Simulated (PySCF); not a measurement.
**Spin–spin coupling calculation of C4H7N3Si**

- system: C4H7N3Si, SMILES C=Cn1ncc([SiH3])n1
- method: B97-2/IGLO-II indirect spin-spin coupling, non-relativistic, IEF-PCM methanol (PySCF 2.14.0)

The geometry comes from this level: GFN2-xTB. It belongs to a series of runs on one base structure; here: solvent methanol; B97-2/IGLO-II; conv 1e-11. Figures and captions count atoms from 1; the log counts them from 0 in places.

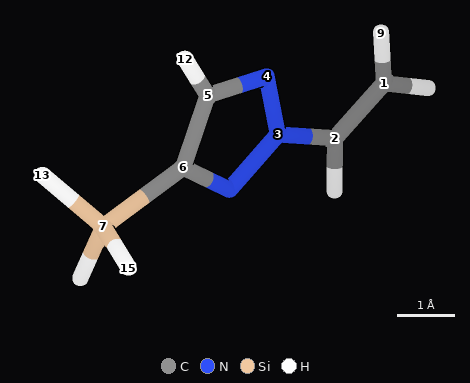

Figure 1. The input geometry (stick view, seen at a tilt; atoms are numbered from 1 in the order of the input). Bond lengths as drawn: C–C 1.32 to 1.41 Å, C–H 1.07 to 1.08 Å, C–N 1.32 to 1.38 Å, C–Si 1.87 Å, H–Si 1.46 to 1.47 Å and N–N 1.32 Å.

### Results in brief

| quantity | value |
| --- | --- |
| outcome | converged |
| total energy | −610.289194 hartree |
| HOMO | −6.83 eV |
| LUMO | −1.29 eV |
| dipole moment | 0.18 D |
| hardware | 1 CPU thread, shared host |
| wall time | 2.9 min |
| peak memory | 1.1 GiB |

### Remarks

Settings noted for this run: solvent methanol; B97-2/IGLO-II; conv 1e-11.

### Input file
```
{"job": {"kind": "j", "xc": "B97-2", "basis": "IGLO-II", "solvent": "methanol", "scf": {"conv": 1e-11}}, "charge": 0, "multiplicity": 1}
C     -3.247451    -0.207843    -0.280677
C     -2.128821     0.433420    -0.580531
N     -0.882888     0.030041    -0.131543
N     -0.683871    -1.023246     0.640227
C      0.618500    -1.054278     0.826238
C      1.207622     0.026125     0.134314
Si     2.997468     0.555831    -0.006025
N      0.216790     0.681384    -0.454804
H     -3.228732    -1.087383     0.338435
H     -4.198055     0.132318    -0.646831
H     -2.076162     1.319212    -1.195602
H      1.084200    -1.812004     1.421053
H      3.806361    -0.667006    -0.002928
H      3.177622     1.306015    -1.245004
H      3.333001     1.375402     1.161765
```

The first line tells a small driver script what to run in PySCF; the rest is the geometry in Å.

Run as:
```bash
OMP_NUM_THREADS=1 python <driver script> task.json out
```

### The program's output
```
final grid: 127344 points
cycle   1  E = -610.2279404369  dE =  1.385e+00  |g| = 5.416e-01  |ddm| = 3.313e+00
cycle   2  E = -610.1299163748  dE =  9.802e-02  |g| = 8.838e-01  |ddm| = 8.614e-01
cycle   3  E = -610.2867110272  dE = -1.568e-01  |g| = 1.025e-01  |ddm| = 5.471e-01
cycle   4  E = -610.2885156878  dE = -1.805e-03  |g| = 5.242e-02  |ddm| = 1.110e-01
cycle   5  E = -610.2891463508  dE = -6.307e-04  |g| = 1.481e-02  |ddm| = 4.325e-02
cycle   6  E = -610.2891904624  dE = -4.411e-05  |g| = 3.652e-03  |ddm| = 1.166e-02
cycle   7  E = -610.2891933952  dE = -2.933e-06  |g| = 7.981e-04  |ddm| = 2.940e-03
cycle   8  E = -610.2891935247  dE = -1.294e-07  |g| = 2.598e-04  |ddm| = 6.889e-04
cycle   9  E = -610.2891935382  dE = -1.350e-08  |g| = 8.584e-05  |ddm| = 2.548e-04
cycle  10  E = -610.2891935394  dE = -1.251e-09  |g| = 4.085e-05  |ddm| = 8.091e-05
cycle  11  E = -610.2891935397  dE = -3.145e-10  |g| = 1.223e-05  |ddm| = 3.193e-05
cycle  12  E = -610.2891935398  dE = -3.274e-11  |g| = 3.847e-06  |ddm| = 1.030e-05
cycle  13  E = -610.2891935398  dE = -4.775e-12  |g| = 6.215e-07  |ddm| = 3.172e-06
converged SCF energy = -610.2891935398

Indirect spin-spin couplings (Hz)
  i      j    bonds     total        FC       PSO       DSO        SD
  0 C    1 C    1     85.195    93.511    -8.503     0.187         -
  0 C    2 N    2      0.629     0.259     0.173    -0.002     0.199
  0 C    3 N    3     -3.610    -3.276    -0.077    -0.011    -0.246
  0 C    4 C    4      0.299     0.360     0.017    -0.079         -
  0 C    5 C    4      1.002     1.025     0.059    -0.082         -
  0 C    7 N    3     -2.661    -2.039    -0.309     0.040    -0.352
  0 C    8 H    1    147.315   146.545     0.077     0.694         -
  0 C    9 H    1    155.186   154.481     0.091     0.613         -
  0 C   10 H    2      0.428     1.784    -0.802    -0.554         -
  0 C   11 H    5     -0.380    -0.348     0.236    -0.268         -
  0 C   14 H    6      0.331     0.362     0.128    -0.159         -
  1 C    2 N    1    -25.075   -26.186     1.621    -0.145    -0.364
  1 C    3 N    2     -6.182    -6.485     0.211     0.012     0.080
  1 C    4 C    3      2.905     2.781     0.242    -0.118         -
  1 C    5 C    3      3.372     3.368     0.107    -0.103         -
  1 C    7 N    2     -8.684    -9.052     0.252     0.005     0.112
  1 C    8 H    2     -7.460    -5.740    -1.317    -0.403         -
  1 C    9 H    2      3.602     5.249    -1.218    -0.428         -
  1 C   10 H    1    167.846   167.108    -0.296     1.035         -
  1 C   11 H    4      0.351     0.399     0.397    -0.445         -
  1 C   14 H    5     -0.393    -0.368     0.146    -0.172         -
  2 N    3 N    1    -14.540   -11.749    -2.951     0.059     0.102
  2 N    4 C    2     -3.927    -3.416     0.001    -0.014    -0.498
  2 N    5 C    2     -0.821    -0.519     0.244    -0.018    -0.529
  2 N    6 Si   3      6.318     6.146     0.108    -0.020     0.084
  2 N    7 N    1    -15.104   -12.159    -3.095     0.059     0.090
  2 N    8 H    3     -3.794    -3.884     0.147    -0.063     0.007
  2 N    9 H    3     -7.369    -7.402    -0.085     0.160    -0.041
  2 N   10 H    2     -2.877    -3.119     0.249    -0.018     0.011
  2 N   11 H    3     -8.642    -8.621    -0.204     0.241    -0.058
  2 N   12 H    4     -0.589    -0.631    -0.070     0.102     0.010
  2 N   13 H    4      0.196     0.195    -0.069     0.076    -0.006
  2 N   14 H    4     -0.365    -0.381    -0.066     0.084    -0.001
  3 N    4 C    1     -1.248    -6.070     5.774    -0.104    -0.848
  3 N    5 C    2      2.188     1.454     0.338     0.002     0.393
  3 N    6 Si   3      0.245     0.120     0.085    -0.024     0.064
  3 N    7 N    2     -1.918    -0.434    -1.875    -0.012     0.403
  3 N    9 H    4     -0.231    -0.223    -0.131     0.123     0.001
  3 N   10 H    3     -2.608    -2.781    -0.061     0.233     0.001
  3 N   11 H    2    -13.237   -14.260     0.872     0.136     0.016
  3 N   14 H    4      0.259     0.215    -0.061     0.096     0.009
  4 C    5 C    1     42.259    47.627    -5.694     0.326         -
  4 C    6 Si   2    -11.093   -10.989    -0.072     0.004    -0.036
  4 C    7 N    2      1.643     0.904     0.333     0.002     0.403
  4 C    9 H    5     -0.170    -0.145     0.323    -0.347         -
  4 C   10 H    4      0.496     0.606     0.343    -0.453         -
  4 C   11 H    1    182.066   181.532    -0.547     1.080         -
  4 C   12 H    3      0.391     0.458    -0.169     0.101         -
  4 C   13 H    3      4.306     4.356     0.271    -0.320         -
  4 C   14 H    3      0.820     0.870     0.032    -0.083         -
  5 C    6 Si   1    -90.179   -90.261     1.422    -0.130    -1.209
  5 C    7 N    1      4.294    -0.654     5.787    -0.120    -0.719
  5 C    9 H    5      0.244     0.304     0.250    -0.310         -
  5 C   11 H    2     12.823    13.653    -0.569    -0.261         -
  5 C   12 H    2      5.227     5.328    -0.109     0.008         -
  5 C   13 H    2      1.905     2.020    -0.061    -0.054         -
  5 C   14 H    2      3.026     3.079    -0.035    -0.017         -
  6 Si   7 N    2     13.099    13.100    -0.032     0.002     0.029
  6 Si   8 H    6     -0.240    -0.232    -0.116     0.128    -0.020
  6 Si   9 H    6     -0.414    -0.420    -0.124     0.136    -0.007
  6 Si  11 H    3     -0.366    -0.378    -0.062     0.051     0.023
  6 Si  12 H    1   -192.077  -192.271     0.685    -0.180    -0.311
  6 Si  13 H    1   -201.870  -202.119     0.777    -0.180    -0.348
  6 Si  14 H    1   -194.330  -194.553     0.716    -0.177    -0.315
  7 N    8 H    4      0.293     0.252    -0.100     0.146    -0.005
  7 N   10 H    3     -1.467    -1.643     0.266    -0.098     0.007
  7 N   11 H    3     -0.554    -0.802    -0.055     0.255     0.047
  7 N   12 H    3     -4.070    -4.141    -0.055     0.129    -0.002
  7 N   13 H    3     -0.537    -0.628     0.152    -0.069     0.007
  7 N   14 H    3     -0.904    -0.965     0.020     0.049    -0.008
  8 H    9 H    2     -4.681    -4.709     3.566    -3.538         -
  8 H   10 H    3     13.051    13.617     2.651    -3.217         -
  8 H   11 H    6      0.275     0.312     0.493    -0.531         -
  8 H   14 H    7     -0.281    -0.197     0.460    -0.544         -
  9 H   10 H    3      8.502     8.904     0.329    -0.730         -
  9 H   14 H    7     -0.290    -0.209     0.511    -0.593         -
 10 H   11 H    5      0.544     0.708     1.546    -1.710         -
 11 H   13 H    4     -0.432    -0.147     1.142    -1.428         -
 11 H   14 H    4     -0.543    -0.442     0.256    -0.357         -
 12 H   13 H    2      2.374     3.014     1.601    -2.241         -
 12 H   14 H    2      2.262     2.861     1.520    -2.118         -
 13 H   14 H    2      3.462     4.093     1.608    -2.240         -
```

Hardware: one thread of Intel Xeon at 2.5 GHz. The machine was shared with other jobs.
